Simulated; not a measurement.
# Work function of 1T-MnSe₂ bilayer

1T-MnSe₂ bilayer between vacuum on both sides (LDA, 18 × 18 k-points in the plane). The curve is the electrostatic potential energy of an electron, averaged over planes parallel to the surface; zero is the Fermi level.

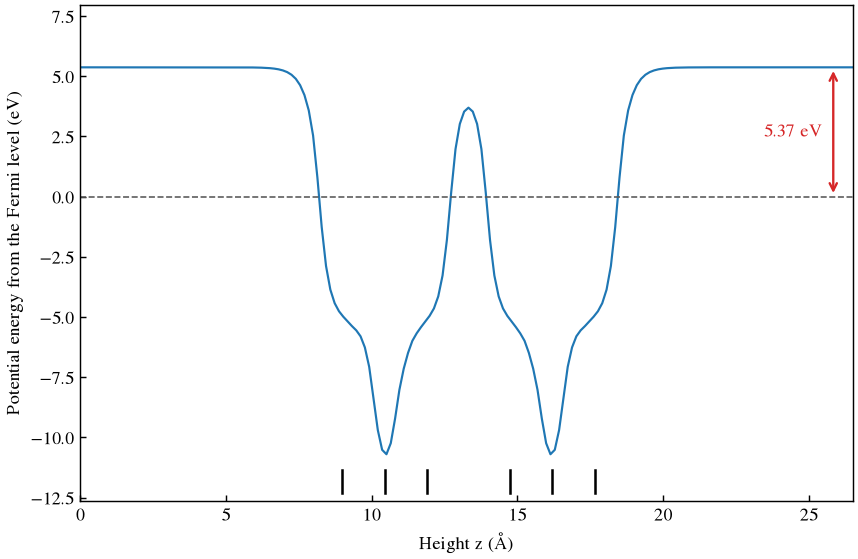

Away from the layers the potential is flat, and its height above the Fermi level is the work function: 5.37 eV on both faces. The ticks at the foot mark the six atomic layers, 8.7 Å from the first to the last. Near the atoms the curve depends on how their cores are smoothed; only its flat parts count here. Whether such a sheet can be made isn't tested here.

Values given without a source come from calculations.

Cost of the run (SCF, bands and DOS, LDA, spin-polarised, MnSe2, 6 atoms, k-mesh 18×18×1, cutoff 420 eV): 72 s of wall time on 4 threads of Intel Xeon Platinum 8488C (Sapphire Rapids), shared host.
